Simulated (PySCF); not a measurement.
```xyz
24
charge 0, multiplicity 1
W    -0.4161    0.2123    1.2714
W    -0.1667   -0.2940   -1.1163
O     1.5767   -0.1831    1.4765
O     1.8805   -0.6816   -0.6827
C     2.2449   -0.5678    0.4935
H     3.3533   -0.8164    0.6100
O    -0.0955    2.1572    0.7522
O     0.2956    1.7156   -1.4130
C     0.2103    2.4906   -0.4107
H     0.3482    3.5849   -0.6496
O    -2.4686    0.5150    0.7512
O    -2.2577   -0.0825   -1.4135
C    -2.8627    0.3942   -0.3933
H    -3.9936    0.5137   -0.6370
O    -0.7468   -1.9343    1.4270
O    -0.4376   -2.2136   -0.7504
C    -0.6587   -2.6469    0.3913
H    -0.9717   -3.7268    0.5023
O    -1.3811    0.7997    3.6527
H    -2.1315    1.0489    3.1305
H    -1.4096   -0.1196    3.9454
O     0.6296   -0.7258   -3.4958
H     1.2693   -0.0103   -3.3205
H     1.0160   -1.5444   -3.2346
```

Geometry: a frame of a GFN2-xTB molecular-dynamics simulation, not a minimum.

Work out the structure from the coordinates.

It has 24 atoms: 4 carbon, 8 hydrogen, 10 oxygen and 2 tungsten (C4H8O10W2). Coordination, clear cases only: 3 O bent; 2 O trigonal pyramidal.

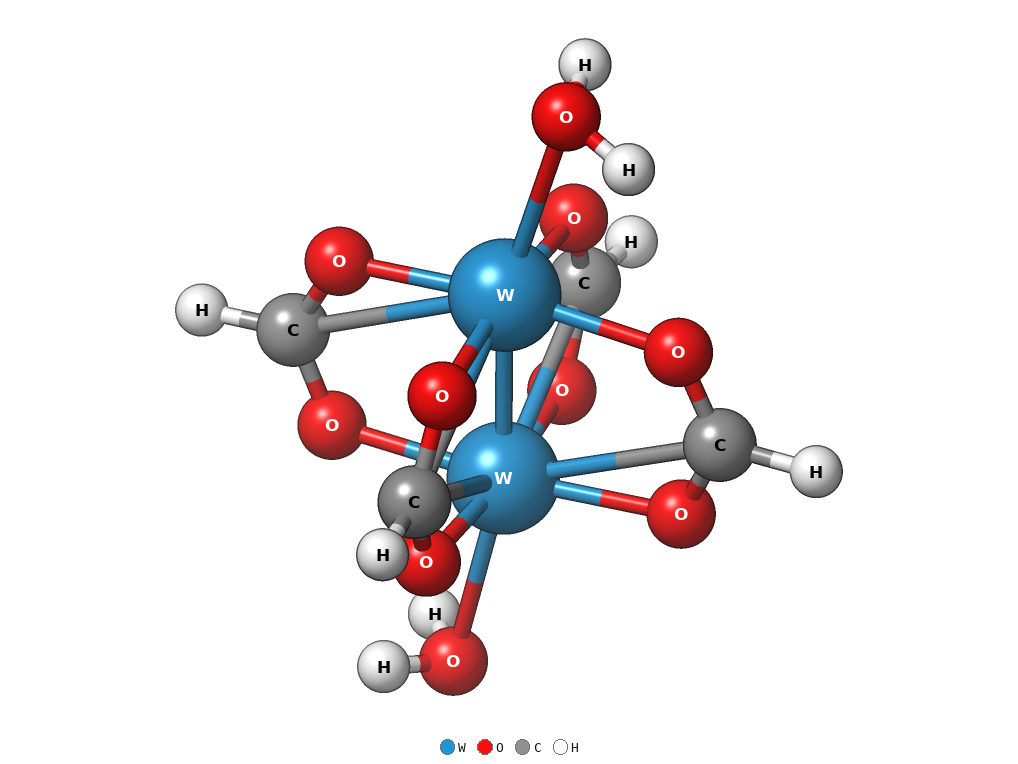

The run behind this (24 atoms in its input) needed 84 s (wall time) on one thread of Intel Xeon Platinum 8259CL, with a peak memory of 0.65 GiB. The host was shared, so the time is rough.
